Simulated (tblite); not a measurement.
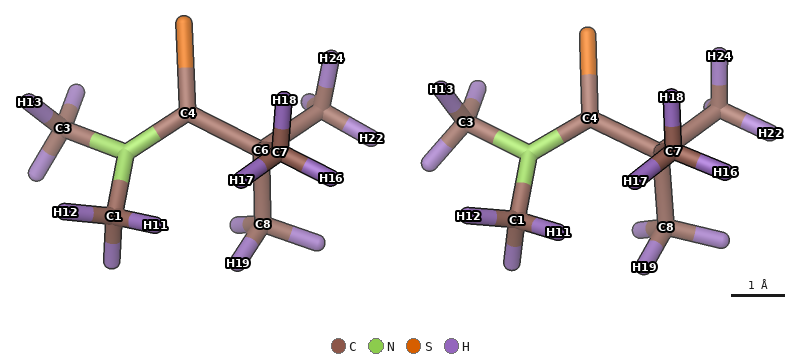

Two geometries of C7H15NS, drawn at one scale. One is the start of a relaxation, the other its converged end. Style: stick. Shown at a tilt.

Level of theory: GFN2-xTB geometry optimisation, gas phase in tblite. 

Question: Which one is relaxed?

Answer: The right one is the relaxed one. Over 78 geometry steps the energy falls by 9.24 kcal/mol. The largest move after the best rigid fit is that of the S atom, 0.51 Å. Largest moves by element: S 0.51 Å, H 0.42 Å, C 0.24 Å, N 0.07 Å. Among the contacts that change: C–C 1.591 → 1.527 Å, C–N 1.398 → 1.344 Å, C–S 1.702 → 1.655 Å, C–N 1.483 → 1.447 Å. Bond angles that change, for instance: H–C–H 105.0° → 108.5°, N–C–H 108.3° → 111.1°, C–C–C 111.6° → 109.1°.

Run time: the GFN2-xTB geometry optimisation behind this (24 atoms in its input) needed 1.1 s on one thread of Arm Neoverse N1, with a peak memory of 0.18 GiB. The host was shared with other jobs.
